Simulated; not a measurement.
**Run report: BH3ClO2F, geometry relaxation**

The run: geometry relaxation of BH3ClO2F. Method and program: RKS PBE-D4/def2-SVP.

The input holds or restrains some coordinates. It belongs to a series of runs on one base structure; here: pulled along the bonds that form and break, towards end B.

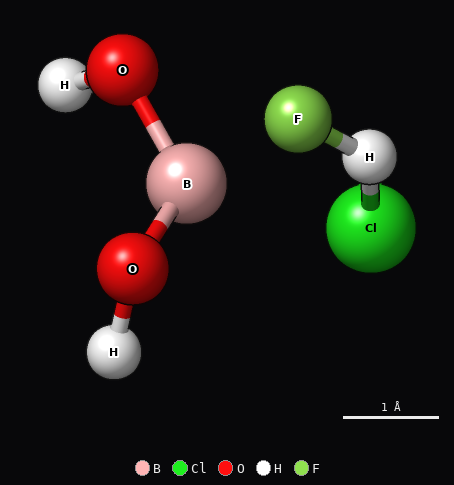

Figure 1. The structure as given in the input (ball-and-stick view, seen at a tilt). Bond lengths as drawn: B–O 1.41 Å, Cl–H 1.36 Å, F–H 1.09 Å and H–O 1.01 Å.

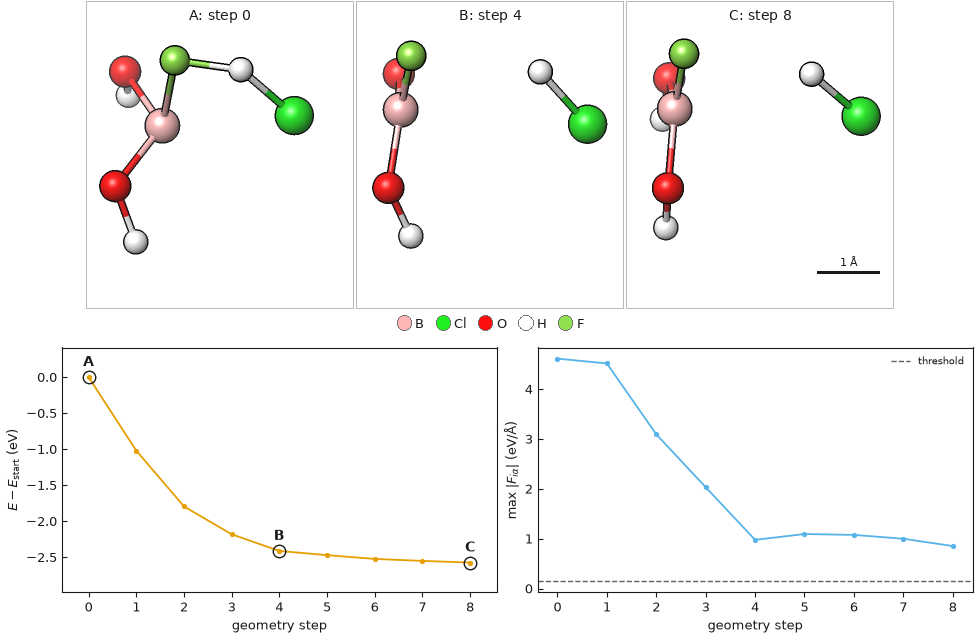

Figure 2. Frames of the restrained relaxation (ball-and-stick view, seen at a tilt) above the curves, on which the letters mark them (the first geometry is step 0 here and step 1 in the log).

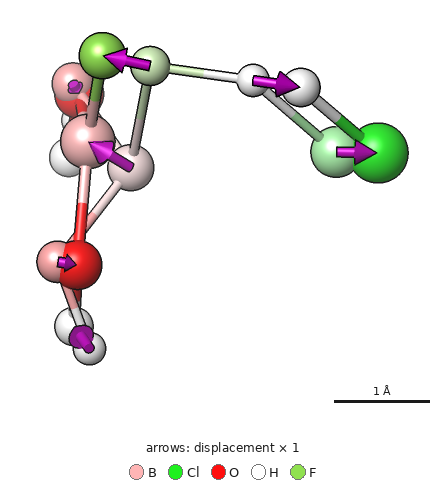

Figure 3. Start (faint) and end (solid) with the displacements as pink arrows, at true length (ball-and-stick view, seen at a tilt). The two geometries are laid on each other by the best rigid fit. The atom that moves furthest after the best rigid fit is B1 (0.59 Å). By element the largest moves are B 0.59 Å, H 0.53 Å, F 0.52 Å, Cl 0.44 Å, O 0.21 Å. Among the contacts that change: F7–H8 1.094 → 2.118 Å, B1–F7 1.620 → 1.338 Å, B1–O3 1.410 → 1.367 Å, O3–H4 1.010 → 0.970 Å. Among the angles that change: O3–B1–F7 96.8° → 115.9°, O5–B1–F7 101.3° → 115.8°, O3–B1–O5 120.0° → 128.2°. After 8 geometry steps the energy has fallen by 2.574 eV. The largest force component goes from 4.6 to 0.85 eV/Å. (Atoms are counted from 1 in the order of the input.)

The input and output of the run follow.

## The input
```yaml
crystal:
  periodic: [false, false, false]
  atoms:
    - { symbol: B, position_ang: [0.0, 0.0, 0.0] }
    - { symbol: Cl, position_ang: [0.0, 0.0, 2.21] }
    - { symbol: O, position_ang: [1.2211, 0.0, -0.705] }
    - { symbol: H, position_ang: [1.5209, -0.9519, -0.8599] }
    - { symbol: O, position_ang: [-1.2211, 0.0, -0.705] }
    - { symbol: H, position_ang: [-1.7308, -0.8467, -0.4965] }
    - { symbol: F, position_ang: [0.0726, 1.5356, 0.5108] }
    - { symbol: H, position_ang: [0.0564, 1.1931, 1.5499] }
basis:
  gaussian: { orbitals: def2-SVP }
hamiltonian:
  xc: pbe
  dispersion: d4
relax:
  f_tol: 0.15
  max_steps: 25
  restrain:
    - { distance: [0, 6], at: 1.32, k: 30.0 }
    - { distance: [7, 1], at: 1.37, k: 30.0 }
    - { distance: [0, 1], at: 3.06, k: 30.0 }
    - { distance: [7, 6], at: 2.12, k: 30.0 }
```

Launch command:
```bash
dft run input.yaml --threads 2 --pin off --max-ram 3072MiB --backend cpu --events-out ev --progress --plain --runs-dir out
```

## What the program printed
```
The last accepted step is kept in [file] (removed where the run ends without a failure and the disk answers)
Engine: dft, aarch64-unknown-linux-gnu
Functional definition: PBE
  parameter kappa = 0.804
  parameter beta = 0.06672455060314922
  exchange = pbe_x(kappa = kappa, mu = beta*pi^2/3)
  correlation = pbe_c(beta = beta)
957 factors; their error is unknown
mean field evaluation 1: about -20028.7893 eV, gradient 7.3e1 eV
mean field evaluation 2: about -19982.4967 eV, gradient 1.6e2 eV
mean field evaluation 4: about -20037.7880 eV, gradient 8.8e0 eV
mean field evaluation 8: about -20037.9242 eV, gradient 7.0e-2 eV
mean field evaluation 16: about -20037.8865 eV, gradient 5.1e-5 eV
mean field -20037.88646277 eV, -736.3787453394 hartree, gradient 5.1e-5 eV, S^2 0.000000; 0 other end points of the search recorded, 0 dependent functions left out
the calculation of the forces begins
reference -20037.88649058 eV, -736.3787463616 hartree; 25, 25 occupied and 64, 64 virtual orbitals, 957 factors
relax step   1: F+E_penalty+E_count = -20038.02760622 eV  Δ(F+E_penalty+E_count) = +0.000e0 eV  max|allowed force component| = 4.612e0 eV/Å  E_restraint = 27.97116733 eV  max|allowed force component, restraints' pulls added| = 3.479e1 eV/Å  Δτ_max = 0.0000 Å  (26 SCF iters, accepted)
  distance B 0 - F 6 = 1.6200 Å
  distance H 7 - Cl 1 = 1.3647 Å
  distance B 0 - Cl 1 = 2.2100 Å
  distance H 7 - F 6 = 1.0942 Å
these checks for a lower state are left out or cut short: starts, cluster_reference, orbital_swaps, neighbouring_geometries, increment
957 factors; their error is unknown
mean field -20038.91068745 eV, -736.4163849022 hartree, gradient 1.2e-5 eV, S^2 0.000000; 0 other end points of the search recorded, 0 dependent functions left out
the calculation of the forces begins
reference -20038.91071603 eV, -736.4163859526 hartree; 25, 25 occupied and 64, 64 virtual orbitals, 957 factors
relax step   2: F+E_penalty+E_count = -20039.04795881 eV  Δ(F+E_penalty+E_count) = -1.020e0 eV  max|allowed force component| = 4.515e0 eV/Å  E_restraint = 12.92786365 eV  max|allowed force component, restraints' pulls added| = 2.331e1 eV/Å  Δτ_max = 0.1952 Å  (33 SCF iters, accepted)
  distance B 0 - F 6 = 1.5350 Å
  distance H 7 - Cl 1 = 1.3918 Å
  distance B 0 - Cl 1 = 2.5381 Å
  distance H 7 - F 6 = 1.3833 Å
these checks for a lower state are left out or cut short: starts, cluster_reference, orbital_swaps, neighbouring_geometries, increment
957 factors; their error is unknown
mean field evaluation 32: about -20039.6869 eV, gradient 1.7e-5 eV
mean field -20039.68685754 eV, -736.4449086269 hartree, gradient 1.7e-5 eV, S^2 0.000000; 0 other end points of the search recorded, 0 dependent functions left out
the calculation of the forces begins
reference -20039.68688702 eV, -736.4449097103 hartree; 25, 25 occupied and 64, 64 virtual orbitals, 957 factors
relax step   3: F+E_penalty+E_count = -20039.82215255 eV  Δ(F+E_penalty+E_count) = -7.742e-1 eV  max|allowed force component| = 3.094e0 eV/Å  E_restraint = 2.75716322 eV  max|allowed force component, restraints' pulls added| = 1.064e1 eV/Å  Δτ_max = 0.1940 Å  (31 SCF iters, accepted)
  distance B 0 - F 6 = 1.3958 Å
  distance H 7 - Cl 1 = 1.3526 Å
  distance B 0 - Cl 1 = 2.8464 Å
  distance H 7 - F 6 = 1.7565 Å
these checks for a lower state are left out or cut short: starts, cluster_reference, orbital_swaps, neighbouring_geometries, increment
957 factors; their error is unknown
mean field -20040.07770065 eV, -736.4592718462 hartree, gradient 1.5e-5 eV, S^2 0.000000; 0 other end points of the search recorded, 0 dependent functions left out
the calculation of the forces begins
reference -20040.07773117 eV, -736.4592729681 hartree; 25, 25 occupied and 64, 64 virtual orbitals, 957 factors
relax step   4: F+E_penalty+E_count = -20040.20896812 eV  Δ(F+E_penalty+E_count) = -3.868e-1 eV  max|allowed force component| = 2.033e0 eV/Å  E_restraint = 0.04886396 eV  max|allowed force component, restraints' pulls added| = 2.406e0 eV/Å  Δτ_max = 0.1951 Å  (31 SCF iters, accepted)
  distance B 0 - F 6 = 1.3168 Å
  distance H 7 - Cl 1 = 1.3326 Å
  distance B 0 - Cl 1 = 3.0647 Å
  distance H 7 - F 6 = 2.0773 Å
these checks for a lower state are left out or cut short: starts, cluster_reference, orbital_swaps, neighbouring_geometries, increment
957 factors; their error is unknown
mean field -20040.30689497 eV, -736.4676945824 hartree, gradient 2.6e-5 eV, S^2 0.000000; 0 other end points of the search recorded, 0 dependent functions left out
the calculation of the forces begins
reference -20040.30692482 eV, -736.4676956794 hartree; 25, 25 occupied and 64, 64 virtual orbitals, 957 factors
relax step   5: F+E_penalty+E_count = -20040.44043960 eV  Δ(F+E_penalty+E_count) = -2.315e-1 eV  max|allowed force component| = 9.779e-1 eV/Å  E_restraint = 0.04275526 eV  max|allowed force component, restraints' pulls added| = 1.085e0 eV/Å  Δτ_max = 0.1927 Å  (32 SCF iters, accepted)
  distance B 0 - F 6 = 1.3567 Å
  distance H 7 - Cl 1 = 1.3410 Å
  distance B 0 - Cl 1 = 3.0778 Å
  distance H 7 - F 6 = 2.1387 Å
these checks for a lower state are left out or cut short: starts, cluster_reference, orbital_swaps, neighbouring_geometries, increment
957 factors; their error is unknown
mean field -20040.36510811 eV, -736.4698338755 hartree, gradient 1.7e-5 eV, S^2 0.000000; 0 other end points of the search recorded, 0 dependent functions left out
the calculation of the forces begins
reference -20040.36513774 eV, -736.4698349645 hartree; 25, 25 occupied and 64, 64 virtual orbitals, 957 factors
relax step   6: F+E_penalty+E_count = -20040.49847173 eV  Δ(F+E_penalty+E_count) = -5.803e-2 eV  max|allowed force component| = 1.094e0 eV/Å  E_restraint = 0.02767833 eV  max|allowed force component, restraints' pulls added| = 1.092e0 eV/Å  Δτ_max = 0.1024 Å  (28 SCF iters, accepted)
  distance B 0 - F 6 = 1.3525 Å
  distance H 7 - Cl 1 = 1.3497 Å
  distance B 0 - Cl 1 = 3.0678 Å
  distance H 7 - F 6 = 2.1378 Å
these checks for a lower state are left out or cut short: starts, cluster_reference, orbital_swaps, neighbouring_geometries, increment
957 factors; their error is unknown
mean field -20040.41831451 eV, -736.4717891749 hartree, gradient 4.4e-6 eV, S^2 0.000000; 0 other end points of the search recorded, 0 dependent functions left out
the calculation of the forces begins
reference -20040.41834449 eV, -736.4717902767 hartree; 25, 25 occupied and 64, 64 virtual orbitals, 957 factors
relax step   7: F+E_penalty+E_count = -20040.55096229 eV  Δ(F+E_penalty+E_count) = -5.249e-2 eV  max|allowed force component| = 1.076e0 eV/Å  E_restraint = 0.02180850 eV  max|allowed force component, restraints' pulls added| = 5.755e-1 eV/Å  Δτ_max = 0.1698 Å  (28 SCF iters, accepted)
  distance B 0 - F 6 = 1.3467 Å
  distance H 7 - Cl 1 = 1.3468 Å
  distance B 0 - Cl 1 = 3.0699 Å
  distance H 7 - F 6 = 2.1303 Å
these checks for a lower state are left out or cut short: starts, cluster_reference, orbital_swaps, neighbouring_geometries, increment
957 factors; their error is unknown
mean field evaluation 64: about -20040.4832 eV, gradient 9.8e-2 eV
mean field -20040.44444257 eV, -736.4727493634 hartree, gradient 1.4e-5 eV, S^2 0.000000; 0 other end points of the search recorded, 0 dependent functions left out
the calculation of the forces begins
reference -20040.44447234 eV, -736.4727504574 hartree; 25, 25 occupied and 64, 64 virtual orbitals, 957 factors
relax step   8: F+E_penalty+E_count = -20040.57848771 eV  Δ(F+E_penalty+E_count) = -2.753e-2 eV  max|allowed force component| = 9.994e-1 eV/Å  E_restraint = 0.01821820 eV  max|allowed force component, restraints' pulls added| = 7.801e-1 eV/Å  Δτ_max = 0.0959 Å  (27 SCF iters, accepted)
  distance B 0 - F 6 = 1.3401 Å
  distance H 7 - Cl 1 = 1.3425 Å
  distance B 0 - Cl 1 = 3.0674 Å
  distance H 7 - F 6 = 2.1195 Å
these checks for a lower state are left out or cut short: starts, cluster_reference, orbital_swaps, neighbouring_geometries, increment
957 factors; their error is unknown
mean field -20040.46794120 eV, -736.4736129221 hartree, gradient 6.0e-6 eV, S^2 0.000000; 0 other end points of the search recorded, 0 dependent functions left out
the calculation of the forces begins
reference -20040.46797071 eV, -736.4736140066 hartree; 25, 25 occupied and 64, 64 virtual orbitals, 957 factors
relax step   9: F+E_penalty+E_count = -20040.60159863 eV  Δ(F+E_penalty+E_count) = -2.311e-2 eV  max|allowed force component| = 8.531e-1 eV/Å  E_restraint = 0.02208994 eV  max|allowed force component, restraints' pulls added| = 6.001e-2 eV/Å  Δτ_max = 0.1255 Å  (28 SCF iters, accepted)
  distance B 0 - F 6 = 1.3384 Å
  distance H 7 - Cl 1 = 1.3367 Å
  distance B 0 - Cl 1 = 3.0642 Å
  distance H 7 - F 6 = 2.1176 Å
957 factors; their error is unknown
mean field -20040.46794120 eV, -736.4736129221 hartree, gradient 5.9e-6 eV, S^2 0.000000; 1 other end points of the search recorded, 0 dependent functions left out
the calculation of the forces begins
reference -20040.46797071 eV, -736.4736140066 hartree; 25, 25 occupied and 64, 64 virtual orbitals, 957 factors
Total energy: -20040.60162814 eV, -736.4785258265 hartree
Atom 0 at     0.022085     0.445653    -0.376952 Å, force    -0.044287    -0.516938    -0.324988 eV/Å
Atom 1 at     0.003001    -0.054089     2.646146 Å, force    -0.027764     0.842059    -0.264870 eV/Å
Atom 2 at     1.210888    -0.164471    -0.663140 Å, force     0.037605     0.014697    -0.006157 eV/Å
Atom 3 at     1.135473    -1.089871    -0.945450 Å, force    -0.011797    -0.013740     0.013608 eV/Å
Atom 4 at    -1.240828    -0.061806    -0.502453 Å, force    -0.016004     0.012350    -0.004499 eV/Å
Atom 5 at    -1.275208    -1.007940    -0.715227 Å, force    -0.004328    -0.015013    -0.013382 eV/Å
Atom 6 at     0.100758     1.722909     0.015163 Å, force     0.021348     0.529641     0.239621 eV/Å
Atom 7 at    -0.037070     1.139715     2.046212 Å, force     0.045226    -0.853056     0.360668 eV/Å
Dipole moment:    -0.053778    -0.546865    -0.306933 e Å
```

## Trajectory as extended XYZ (Å, eV, eV/Å), 9 frames, from step=1 to step=9
```
8
Properties=species:S:1:pos:R:3:forces:R:3 step=1 energy=-20038.02761
B     0.0000    0.0000    0.0000    0.3176   3.7637  -1.8144
Cl    0.0000    0.0000    2.2100   -0.2300  -4.6116   2.3874
O     1.2211    0.0000   -0.7050   -0.0566  -2.9833   1.2403
H     1.5209   -0.9519   -0.8599   -0.3426   1.4228  -0.0876
O    -1.2211    0.0000   -0.7050   -0.2158  -2.8533   1.7395
H    -1.7308   -0.8467   -0.4965    0.4805   1.3293  -0.4708
F     0.0726    1.5356    0.5108   -0.0448   2.0766  -2.7241
H     0.0564    1.1931    1.5499    0.0917   1.8557  -0.2702
8
Properties=species:S:1:pos:R:3:forces:R:3 step=2 energy=-20039.04796
B     0.0026    0.0885   -0.1325    0.2826   4.5149  -1.4668
Cl   -0.0016   -0.0299    2.4029   -0.0376  -0.5149   0.2113
O     1.2436   -0.0159   -0.7190    0.0692  -2.2859   0.9276
H     1.5178   -0.9526   -0.8609   -0.0894   0.4960  -0.2882
O    -1.2415   -0.0155   -0.7212   -0.1945  -2.1471   1.1842
H    -1.7272   -0.8455   -0.4938    0.2029   0.5581  -0.3596
F     0.0707    1.5440    0.3505   -0.2276  -0.4004  -0.0635
H     0.0547    1.1571    1.6784   -0.0055  -0.2206  -0.1450
8
Properties=species:S:1:pos:R:3:forces:R:3 step=3 energy=-20039.82215
B     0.0063    0.2136   -0.2808    0.0394   3.0941  -1.1225
Cl   -0.0025   -0.0486    2.5535    0.0156   0.6034  -0.2456
O     1.2617   -0.0403   -0.7171    0.4857  -1.4370   0.4035
H     1.5137   -0.9598   -0.8647   -0.0216  -0.4109  -0.3302
O    -1.2563   -0.0357   -0.7222   -0.2908  -1.1505   0.4009
H    -1.7223   -0.8505   -0.4926    0.0706  -0.2922  -0.1204
F     0.0647    1.5362    0.1614   -0.2652   0.4024   0.6993
H     0.0539    1.1153    1.8667   -0.0337  -0.8093   0.3150
8
Properties=species:S:1:pos:R:3:forces:R:3 step=4 energy=-20040.20897
B     0.0069    0.3487   -0.4215    0.0983  -0.9572  -0.8670
Cl   -0.0057   -0.0884    2.6119    0.0218   0.6995  -0.1963
O     1.2871   -0.0813   -0.6987   -0.5084  -0.0879   0.2947
H     1.4897   -1.0043   -0.8728   -0.2770  -0.5023  -0.2320
O    -1.2739   -0.0607   -0.7221    0.4906   0.1303   0.0209
H    -1.6952   -0.8900   -0.4861    0.2838  -0.5293   0.0086
F     0.0503    1.5835    0.0341   -0.0708   2.0333   0.7335
H     0.0599    1.1226    2.0596   -0.0383  -0.7863   0.2378
8
Properties=species:S:1:pos:R:3:forces:R:3 step=5 energy=-20040.44044
B     0.0136    0.4384   -0.4459    0.0532   0.1409   0.1467
Cl   -0.0777   -0.1454    2.5747    0.1362   0.8999  -0.3139
O     1.2378   -0.0890   -0.6587    0.7611  -0.5331  -0.0019
H     1.3403   -1.0400   -0.8440   -0.3406   0.2518  -0.0472
O    -1.2225   -0.0586   -0.6610   -0.9779  -0.3937   0.0744
H    -1.5227   -0.9585   -0.4345    0.5590   0.2866  -0.2025
F     0.0568    1.7283   -0.0279   -0.0376   0.2489   0.0081
H     0.0934    1.0549    2.0016   -0.1535  -0.9013   0.3363
8
Properties=species:S:1:pos:R:3:forces:R:3 step=6 energy=-20040.49847
B     0.0267    0.4647   -0.4046    0.1735  -0.6609  -0.5250
Cl   -0.0325   -0.1371    2.6030    0.0069   1.0940  -0.4769
O     1.2448   -0.1189   -0.6477   -0.0414  -0.2452   0.1053
H     1.2654   -1.0660   -0.8974   -0.2731   0.4844   0.1098
O    -1.2279   -0.0434   -0.6101   -0.3241  -0.2577   0.3348
H    -1.4457   -0.9922   -0.4769    0.5499   0.6157  -0.1880
F     0.0941    1.7649   -0.0386   -0.0825   0.0214   0.1163
H    -0.0058    1.0581    1.9765   -0.0091  -1.0516   0.5238
8
Properties=species:S:1:pos:R:3:forces:R:3 step=7 energy=-20040.55096
B     0.0627    0.4296   -0.3843   -0.0846  -0.4066  -0.5454
Cl   -0.1107   -0.0655    2.6404    0.0416   1.0519  -0.3523
O     1.2527   -0.1442   -0.7449   -0.0384  -0.3247   0.0841
H     1.2107   -1.0694   -1.0581   -0.1216   0.3483   0.1230
O    -1.2112   -0.0576   -0.5100   -0.0958  -0.2972   0.1976
H    -1.3577   -1.0250   -0.5256    0.3147   0.4387  -0.0968
F     0.1513    1.7105    0.0220    0.0023   0.2660   0.1776
H    -0.0787    1.1517    2.0648   -0.0182  -1.0764   0.4122
8
Properties=species:S:1:pos:R:3:forces:R:3 step=8 energy=-20040.57849
B     0.0471    0.4535   -0.3988    0.0526  -0.6044  -0.1043
Cl   -0.0650   -0.0720    2.6212   -0.0031   0.9697  -0.2761
O     1.2341   -0.1574   -0.7043   -0.1024  -0.2096  -0.1128
H     1.1523   -1.0824   -1.0068   -0.0126   0.2729   0.0944
O    -1.2212   -0.0487   -0.4784   -0.1211  -0.7323  -0.1275
H    -1.2884   -1.0267   -0.5918    0.1304   0.7801   0.0233
F     0.1399    1.7235    0.0187    0.0286   0.5229   0.1147
H    -0.0798    1.1403    2.0445    0.0276  -0.9994   0.3883
8
Properties=species:S:1:pos:R:3:forces:R:3 step=9 energy=-20040.60160
B     0.0221    0.4457   -0.3770   -0.0443  -0.5169  -0.3250
Cl    0.0030   -0.0541    2.6461   -0.0278   0.8421  -0.2649
O     1.2109   -0.1645   -0.6631    0.0376   0.0147  -0.0062
H     1.1355   -1.0899   -0.9455   -0.0118  -0.0137   0.0136
O    -1.2408   -0.0618   -0.5025   -0.0160   0.0123  -0.0045
H    -1.2752   -1.0079   -0.7152   -0.0043  -0.0150  -0.0134
F     0.1008    1.7229    0.0152    0.0213   0.5296   0.2396
H    -0.0371    1.1397    2.0462    0.0452  -0.8531   0.3607
```

## Key numbers

```tsv
quantity	value
outcome	converged under the restraints of the input
total energy	−20040.6016 eV
mean-field energy	−20040.4680 eV
largest force (length of the vector) at the end, held atoms and coordinates included	0.927 eV/Å
hardware	2 threads of Arm Neoverse V2, 24 GiB of memory available, shared host
wall time	14 s (CPU time 26 s)
peak memory	0.15 GiB
```
